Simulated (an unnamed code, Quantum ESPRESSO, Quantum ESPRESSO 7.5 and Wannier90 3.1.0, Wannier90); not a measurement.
## straight Zr chain, spacing 2.60 Å: Wannier functions and conductance

Wanted: localised orbitals and the quantum conductance of this wire: straight Zr chain, spacing 2.60 Å.

Calculated with Quantum ESPRESSO 7.5 and Wannier90 3.1.0; plane-wave DFT, PBE, GBRV ultrasoft pseudopotentials (cross-check by the unnamed code with PAW datasets).

## (1) The starting structure

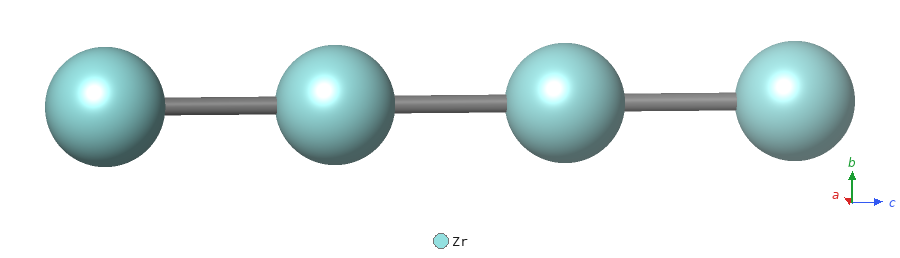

Start, viewed from the side, with the c axis across the page; zirconium light teal. 1×1×3 cells are drawn. Some periodic images of atoms are drawn too.

The cell holds 1 atom: 1 Zr. Cell: a = 8.000 Å, b = 8.000 Å, c = 2.600 Å, α = 90.0°, β = 90.0°, γ = 90.0°. Vacuum lies along a and b. The structure's axis is c.

## (2) Self-consistent run

File scf.in:

```
&control
  prefix = 'scf'
  outdir = './out'
  pseudo_dir = './pseudo'
  calculation = 'scf'
  tprnfor = .true.
/
&system
  ibrav = 0
  nat = 1
  ntyp = 1
  ecutwfc = 34
  ecutrho = 170
  occupations = 'smearing'
  smearing = 'mv'
  degauss = 0.005
/
&electrons
  conv_thr = 1e-07
  mixing_beta = 0.4
  electron_maxstep = 120
  mixing_mode = 'local-TF'
/
ATOMIC_SPECIES
  Zr  91.2240  zr_pbe_v1.uspp.F.UPF
CELL_PARAMETERS angstrom
  8.00000000000000 0.00000000000000 0.00000000000000
  0.00000000000000 8.00000000000000 0.00000000000000
  0.00000000000000 0.00000000000000 2.60000000000000
ATOMIC_POSITIONS crystal
  Zr  0.000000000000 0.000000000000 0.000000000000
K_POINTS automatic
  1 1 28 0 0 0
```

Launch:

```console
> OMP_NUM_THREADS=1 mpirun -n 2 pw.x -nk 2 -in scf.in > scf.out
```

The log of the run:

```text
Program PWSCF v.7.5 starts
[citation notice left out]

     Parallel version (MPI & OpenMP), running on       2 processor cores
     Number of MPI processes:                 2
     Threads/MPI process:                     1

     MPI processes distributed on     1 nodes
[...]
Current dimensions of program PWSCF are:
     Max number of different atomic species (ntypx) = 10
     Max number of k-points (npk) =  40000
     Max angular momentum in pseudopotentials (lmaxx) =  4
     Message from routine setup:
     using ibrav=0 with symmetry is DISCOURAGED, use correct ibrav instead

     K-points division:     npool     =       2
     Subspace diagonalization in iterative solution of the eigenvalue problem:
     a serial algorithm will be used

     G-vector sticks info
     --------------------
     sticks:   dense  smooth     PW     G-vecs:    dense   smooth      PW
     Sum        3093    2469    761                42009    30103    5131

     Using Slab Decomposition

     bravais-lattice index     =            0
     lattice parameter (alat)  =      15.1178  a.u.
     unit-cell volume          =    1122.9229 (a.u.)^3
     number of atoms/cell      =            1
     number of atomic types    =            1
     number of electrons       =        12.00
     number of Kohn-Sham states=           10
     kinetic-energy cutoff     =      34.0000  Ry
     charge density cutoff     =     170.0000  Ry
     scf convergence threshold =      1.0E-07
     mixing beta               =       0.4000
     number of iterations used =            8  local-TF  mixing
     Exchange-correlation= SLA  PW   PBE  PBE
                           (   1   4   3   4   0   0   0)

     celldm(1)=  15.117809  celldm(2)=   0.000000  celldm(3)=   0.000000
     celldm(4)=   0.000000  celldm(5)=   0.000000  celldm(6)=   0.000000

     crystal axes: (cart. coord. in units of alat)
               a(1) = (   1.000000   0.000000   0.000000 )
               a(2) = (   0.000000   1.000000   0.000000 )
               a(3) = (   0.000000   0.000000   0.325000 )

     reciprocal axes: (cart. coord. in units 2 pi/alat)
               b(1) = (  1.000000  0.000000  0.000000 )
               b(2) = (  0.000000  1.000000  0.000000 )
               b(3) = (  0.000000  0.000000  3.076923 )

     PseudoPot. # 1 for Zr read from file:
     ./pseudo/zr_pbe_v1.uspp.F.UPF
     Pseudo is Ultrasoft + core correction, Zval = 12.0
     Generated by new atomic code, or converted to UPF format
     Using radial grid of  887 points,  6 beta functions with:
                l(1) =   0
                l(2) =   0
                l(3) =   1
                l(4) =   1
                l(5) =   2
                l(6) =   2
     Q(r) pseudized with  6 coefficients,  rinner =    1.200   1.200   1.200
                                                       1.200   1.200

     atomic species   valence    mass     pseudopotential
     Zr               12.00    91.22400     Zr( 1.00)

     16 Sym. Ops., with inversion, found

   Cartesian axes

     site n.     atom                  positions (alat units)
         1        Zr     tau(   1) = (   0.0000000   0.0000000   0.0000000  )

     number of k points=    15  Marzari-Vanderbilt smearing, width (Ry)=  0.0050
                       cart. coord. in units 2pi/alat
        k(    1) = (   0.0000000   0.0000000   0.0000000), wk =   0.0714286
        k(    2) = (   0.0000000   0.0000000   0.1098901), wk =   0.1428571
        k(    3) = (   0.0000000   0.0000000   0.2197802), wk =   0.1428571
        k(    4) = (   0.0000000   0.0000000   0.3296703), wk =   0.1428571
        k(    5) = (   0.0000000   0.0000000   0.4395604), wk =   0.1428571
        k(    6) = (   0.0000000   0.0000000   0.5494505), wk =   0.1428571
        k(    7) = (   0.0000000   0.0000000   0.6593407), wk =   0.1428571
        k(    8) = (   0.0000000   0.0000000   0.7692308), wk =   0.1428571
        k(    9) = (   0.0000000   0.0000000   0.8791209), wk =   0.1428571
        k(   10) = (   0.0000000   0.0000000   0.9890110), wk =   0.1428571
[...]
k(   15) = (   0.0000000   0.0000000  -1.5384615), wk =   0.0714286

     Dense  grid:    42009 G-vectors     FFT dimensions: (  64,  64,  24)

     Smooth grid:    30103 G-vectors     FFT dimensions: (  60,  60,  20)

     Estimated max dynamical RAM per process >      91.63 MB

     Estimated total dynamical RAM >     172.99 MB

     Check: negative core charge=   -0.000002

     Initial potential from superposition of free atoms

     starting charge      11.9979, renormalised to      12.0000

     negative rho (up, down):  6.323E-02 0.000E+00
     Starting wfcs are   13 randomized atomic wfcs

     total cpu time spent up to now is        0.9 secs

     per-process dynamical memory:    30.0 Mb

     Self-consistent Calculation

     iteration #  1     ecut=    34.00 Ry     beta= 0.40
     Davidson diagonalization with overlap
     ethr =  1.00E-02,  avg # of iterations =  2.0

     negative rho (up, down):  6.287E-02 0.000E+00

     total cpu time spent up to now is        2.0 secs

     total energy              =     -98.92015766 Ry
     estimated scf accuracy    <       0.25555225 Ry

     iteration #  2     ecut=    34.00 Ry     beta= 0.40
[...]
negative rho (up, down):  6.221E-02 0.000E+00

[...]
total energy              =     -98.84140426 Ry
     estimated scf accuracy    <       0.15375995 Ry

     iteration #  3     ecut=    34.00 Ry     beta= 0.40
[...]
negative rho (up, down):  6.206E-02 0.000E+00

[...]
total energy              =     -98.87158235 Ry
     estimated scf accuracy    <       0.03247822 Ry

     iteration #  4     ecut=    34.00 Ry     beta= 0.40
[...]
negative rho (up, down):  6.166E-02 0.000E+00

[...]
total energy              =     -98.88234699 Ry
     estimated scf accuracy    <       0.07571242 Ry

     iteration #  5     ecut=    34.00 Ry     beta= 0.40
[...]
negative rho (up, down):  6.174E-02 0.000E+00

[...]
total energy              =     -98.88753249 Ry
     estimated scf accuracy    <       0.02770843 Ry

     iteration #  6     ecut=    34.00 Ry     beta= 0.40
[...]
negative rho (up, down):  6.183E-02 0.000E+00

[...]
total energy              =     -98.89047993 Ry
     estimated scf accuracy    <       0.03691440 Ry

     iteration #  7     ecut=    34.00 Ry     beta= 0.40
[...]
negative rho (up, down):  6.145E-02 0.000E+00

[...]
total energy              =     -98.87314306 Ry
     estimated scf accuracy    <       0.04779610 Ry

     iteration #  8     ecut=    34.00 Ry     beta= 0.40
[...]
negative rho (up, down):  6.141E-02 0.000E+00

[...]
total energy              =     -98.87946541 Ry
     estimated scf accuracy    <       0.01445738 Ry

     iteration #  9     ecut=    34.00 Ry     beta= 0.40
[...]
negative rho (up, down):  6.116E-02 0.000E+00

[...]
total energy              =     -98.87937260 Ry
     estimated scf accuracy    <       0.01052718 Ry

     iteration # 10     ecut=    34.00 Ry     beta= 0.40
[...]
negative rho (up, down):  6.132E-02 0.000E+00

[...]
total energy              =     -98.87837958 Ry
     estimated scf accuracy    <       0.00656840 Ry

     iteration # 11     ecut=    34.00 Ry     beta= 0.40
[...]
negative rho (up, down):  6.136E-02 0.000E+00

[...]
total energy              =     -98.87777028 Ry
     estimated scf accuracy    <       0.00182537 Ry

     iteration # 12     ecut=    34.00 Ry     beta= 0.40
[...]
negative rho (up, down):  6.142E-02 0.000E+00

[...]
total energy              =     -98.87828913 Ry
     estimated scf accuracy    <       0.00057865 Ry

     iteration # 13     ecut=    34.00 Ry     beta= 0.40
[...]
negative rho (up, down):  6.143E-02 0.000E+00

[...]
total energy              =     -98.87826743 Ry
     estimated scf accuracy    <       0.00087759 Ry

     iteration # 14     ecut=    34.00 Ry     beta= 0.40
[...]
negative rho (up, down):  6.140E-02 0.000E+00

[...]
total energy              =     -98.87814935 Ry
     estimated scf accuracy    <       0.00035411 Ry

[...]
iteration # 18     ecut=    34.00 Ry     beta= 0.40
[...]
negative rho (up, down):  6.138E-02 0.000E+00

[...]
total energy              =     -98.87820560 Ry
     estimated scf accuracy    <       0.00001779 Ry

     iteration # 19     ecut=    34.00 Ry     beta= 0.40
[...]
negative rho (up, down):  6.136E-02 0.000E+00

[...]
total energy              =     -98.87821158 Ry
     estimated scf accuracy    <       0.00000579 Ry

     iteration # 20     ecut=    34.00 Ry     beta= 0.40
[...]
negative rho (up, down):  6.136E-02 0.000E+00

[...]
total energy              =     -98.87821217 Ry
     estimated scf accuracy    <       0.00002598 Ry

     iteration # 21     ecut=    34.00 Ry     beta= 0.40
[...]
negative rho (up, down):  6.141E-02 0.000E+00

[...]
total energy              =     -98.87820187 Ry
     estimated scf accuracy    <       0.00002283 Ry

     iteration # 22     ecut=    34.00 Ry     beta= 0.40
[...]
negative rho (up, down):  6.140E-02 0.000E+00

[...]
total energy              =     -98.87820550 Ry
     estimated scf accuracy    <       0.00000042 Ry

     iteration # 23     ecut=    34.00 Ry     beta= 0.40
[...]
negative rho (up, down):  6.140E-02 0.000E+00

[...]
total energy              =     -98.87820537 Ry
     estimated scf accuracy    <       0.00000074 Ry

     iteration # 24     ecut=    34.00 Ry     beta= 0.40
[...]
negative rho (up, down):  6.139E-02 0.000E+00

[...]
total energy              =     -98.87820524 Ry
     estimated scf accuracy    <       0.00000032 Ry

     iteration # 25     ecut=    34.00 Ry     beta= 0.40
[...]
negative rho (up, down):  6.139E-02 0.000E+00

[...]
End of self-consistent calculation

          k = 0.0000 0.0000 0.0000 (  3781 PWs)   bands (ev):

   -50.3469 -28.5419 -28.5419 -26.6075  -3.4785  -2.0120  -1.0049  -0.8608
     0.4841   0.4841

          k = 0.0000 0.0000 0.1099 (  3789 PWs)   bands (ev):

   -50.3419 -28.5376 -28.5376 -26.6458  -3.4004  -1.9727  -0.9859  -0.8424
     0.4742   0.4742

          k = 0.0000 0.0000 0.2198 (  3773 PWs)   bands (ev):

   -50.3271 -28.5249 -28.5249 -26.7578  -3.1753  -1.8495  -0.9295  -0.7876
     0.4368   0.4368

          k = 0.0000 0.0000 0.3297 (  3801 PWs)   bands (ev):

   -50.3033 -28.5044 -28.5044 -26.9350  -2.8332  -1.6235  -0.8369  -0.6977
     0.3491   0.3491

          k = 0.0000 0.0000 0.4396 (  3773 PWs)   bands (ev):

   -50.2714 -28.4770 -28.4770 -27.1651  -2.4286  -1.2587  -0.7100  -0.5745
     0.1817   0.1817

          k = 0.0000 0.0000 0.5495 (  3765 PWs)   bands (ev):

   -50.2328 -28.4440 -28.4440 -27.4329  -2.0206  -0.7202  -0.5519  -0.4211
    -0.0806  -0.0806

[...]
the Fermi energy is    -0.8783 ev

!    total energy              =     -98.87820530 Ry
     estimated scf accuracy    <       0.00000002 Ry
     smearing contrib. (-TS)   =      -0.00012590 Ry
     internal energy E=F+TS    =     -98.87807940 Ry

     The total energy is F=E-TS. E is the sum of the following terms:
     one-electron contribution =    -122.72604635 Ry
     hartree contribution      =      59.20363220 Ry
     xc contribution           =     -17.62214540 Ry
     ewald contribution        =     -17.73351985 Ry

     convergence has been achieved in  25 iterations

     negative rho (up, down):  6.139E-02 0.000E+00

     Forces acting on atoms (cartesian axes, Ry/au):

     atom    1 type  1   force =     0.00000000    0.00000000    0.00000000

     Total force =     0.000000     Total SCF correction =     0.000000

[...]
=------------------------------------------------------------------------------=
   JOB DONE.
=------------------------------------------------------------------------------=
```

The job ended after 27 s (2 MPI ranks of Arm Neoverse N1, shared host; peak memory 0.24 GiB; 54 s of CPU time).

Read from the output:

| Item | Value |
| --- | --- |
| free energy | -1345.3065 eV |
| Fermi energy | -0.8783 eV |

The program's own clock; routines nest. Time by routine:

| routine | wall time (s) | calls |
| --- | --- | --- |
| PWSCF | 26.71 | 1 |
| electrons | 25.58 | 1 |
| c_bands | 11.37 | 25 |
| cegterg | 10.62 | 200 |
| fftw | 9.28 | 11210 |
| h_psi | 9.23 | 575 |
| vloc_psi | 8.62 | 575 |
| sum_band | 5.69 | 25 |
| mix_rho | 3.9 | 25 |
| newd | 3.28 | 26 |
| ffts | 1.78 | 1597 |
| v_of_rho | 1.4 | 26 |
| init_run | 0.76 | 1 |
| fft | 0.72 | 347 |

The run needed 25 iterations to bring the estimated error under 1e-07 Ry.

## (3) Full uniform mesh without symmetry

Wannier90 needs the states on a whole uniform mesh, listed point by point, without symmetry.

File nscf.in:

```
&control
  prefix = 'nscf'
  outdir = './out'
  pseudo_dir = './pseudo'
  calculation = 'nscf'
/
&system
  ibrav = 0
  nat = 1
  ntyp = 1
  ecutwfc = 34
  ecutrho = 170
  occupations = 'smearing'
  smearing = 'mv'
  degauss = 0.005
  nosym = .true.
  noinv = .true.
  nbnd = 21
/
&electrons
  conv_thr = 1e-09
  mixing_beta = 0.4
  electron_maxstep = 120
  mixing_mode = 'local-TF'
  diago_full_acc = .true.
/
ATOMIC_SPECIES
  Zr  91.2240  zr_pbe_v1.uspp.F.UPF
CELL_PARAMETERS angstrom
  8.00000000000000 0.00000000000000 0.00000000000000
  0.00000000000000 8.00000000000000 0.00000000000000
  0.00000000000000 0.00000000000000 2.60000000000000
ATOMIC_POSITIONS crystal
  Zr  0.000000000000 0.000000000000 0.000000000000
K_POINTS crystal
14
  0.0000000000 0.0000000000 0.0000000000 0.0714285714
  0.0000000000 0.0000000000 0.0714285714 0.0714285714
  0.0000000000 0.0000000000 0.1428571429 0.0714285714
  0.0000000000 0.0000000000 0.2142857143 0.0714285714
  0.0000000000 0.0000000000 0.2857142857 0.0714285714
  0.0000000000 0.0000000000 0.3571428571 0.0714285714
  0.0000000000 0.0000000000 0.4285714286 0.0714285714
  0.0000000000 0.0000000000 0.5000000000 0.0714285714
  0.0000000000 0.0000000000 0.5714285714 0.0714285714
  0.0000000000 0.0000000000 0.6428571429 0.0714285714
  0.0000000000 0.0000000000 0.7142857143 0.0714285714
  0.0000000000 0.0000000000 0.7857142857 0.0714285714
  0.0000000000 0.0000000000 0.8571428571 0.0714285714
  0.0000000000 0.0000000000 0.9285714286 0.0714285714
```

Launch:

```console
> cp -r out/scf.save out/nscf.save
> cp out/scf.xml out/nscf.xml
> OMP_NUM_THREADS=1 mpirun -n 2 pw.x -nk 1 -in nscf.in > nscf.out
```

The log of the run:

```text
[banner, memory and clock lines left out]
Program PWSCF v.7.5 starts
[citation notice left out]

[...]
bravais-lattice index     =            0
     lattice parameter (alat)  =      15.1178  a.u.
     unit-cell volume          =    1122.9229 (a.u.)^3
     number of atoms/cell      =            1
     number of atomic types    =            1
     number of electrons       =        12.00
     number of Kohn-Sham states=           21
     kinetic-energy cutoff     =      34.0000  Ry
     charge density cutoff     =     170.0000  Ry
     Exchange-correlation= SLA  PW   PBE  PBE
                           (   1   4   3   4   0   0   0)

[...]
PseudoPot. # 1 for Zr read from file:
     ./pseudo/zr_pbe_v1.uspp.F.UPF
     Pseudo is Ultrasoft + core correction, Zval = 12.0
     Generated by new atomic code, or converted to UPF format
     Using radial grid of  887 points,  6 beta functions with:
                l(1) =   0
                l(2) =   0
                l(3) =   1
                l(4) =   1
                l(5) =   2
                l(6) =   2
     Q(r) pseudized with  6 coefficients,  rinner =    1.200   1.200   1.200
                                                       1.200   1.200

     atomic species   valence    mass     pseudopotential
     Zr               12.00    91.22400     Zr( 1.00)

     No symmetry found

[...]
number of k points=    14  Marzari-Vanderbilt smearing, width (Ry)=  0.0050
[...]
Dense  grid:    42009 G-vectors     FFT dimensions: (  64,  64,  24)

     Smooth grid:    30103 G-vectors     FFT dimensions: (  60,  60,  20)

     Check: negative core charge=   -0.000002

     The potential is recalculated from file :
     ./out/nscf.save/charge-density

     negative rho (up, down):  6.139E-02 0.000E+00
     Starting wfcs are   13 randomized atomic wfcs +    8 random wfcs

     Band Structure Calculation
     Davidson diagonalization with overlap

     ethr =  8.33E-12,  avg # of iterations = 47.4

     End of band structure calculation

          k = 0.0000 0.0000 0.0000 (  3781 PWs)   bands (ev):

   -50.3443 -28.5396 -28.5396 -26.6049  -3.4768  -2.0106  -1.0034  -0.8593
     0.4847   0.4847   2.3135   3.2756   4.0997   4.0997   4.6174   4.6174
     5.3681   5.4419   8.1826   8.1826   9.9211

          k = 0.0000 0.0000 0.2198 (  3773 PWs)   bands (ev):

   -50.3246 -28.5226 -28.5226 -26.7552  -3.1737  -1.8480  -0.9281  -0.7861
     0.4375   0.4375   2.4222   3.3743   3.6974   3.6974   4.8568   4.8568
     5.4789   5.5309   8.4346   8.4346  10.0287

[...]
the Fermi energy is    -0.9239 ev
     (compare with:    -0.8783 eV, computed in scf)

[...]
```

The job ended after 13 s (2 MPI ranks; peak memory 0.1 GiB; 26 s of CPU time).

Numbers from this step:

```
Fermi energy : -0.9239 eV
```

The program's own clock; routines nest. Time by routine:

| routine | wall time (s) | calls |
| --- | --- | --- |
| PWSCF | 12.4 | 1 |
| electrons | 11.95 | 1 |
| c_bands | 11.95 | 1 |
| cegterg | 11.49 | 40 |
| h_psi | 8.64 | 718 |
| vloc_psi | 8.16 | 718 |
| fftw | 7.46 | 13704 |
| cdiaghg | 0.42 | 678 |
| init_run | 0.3 | 1 |
| h_psi:calbec | 0.24 | 718 |
| calbec | 0.24 | 718 |
| add_vuspsi | 0.21 | 718 |
| s_psi | 0.2 | 718 |
| hinit0 | 0.12 | 1 |

(Continued in part 2 of 5.)

[Logs are printed without paths, hosts, clocks, repeated set-up lines and the standing remarks that a program may print on its own settings, such as how far it seeks lower states.]

[Hosts, paths, dates, database ids (printed as entryN), source tags and the programs' standing remarks are cut or masked in the printed files.]

[Maps of the electrostatic potential energy from the unnamed code leave out the sawtooth potential of an applied field or a dipole correction, so their vacuum need not be flat; planar profiles and work functions include it.]
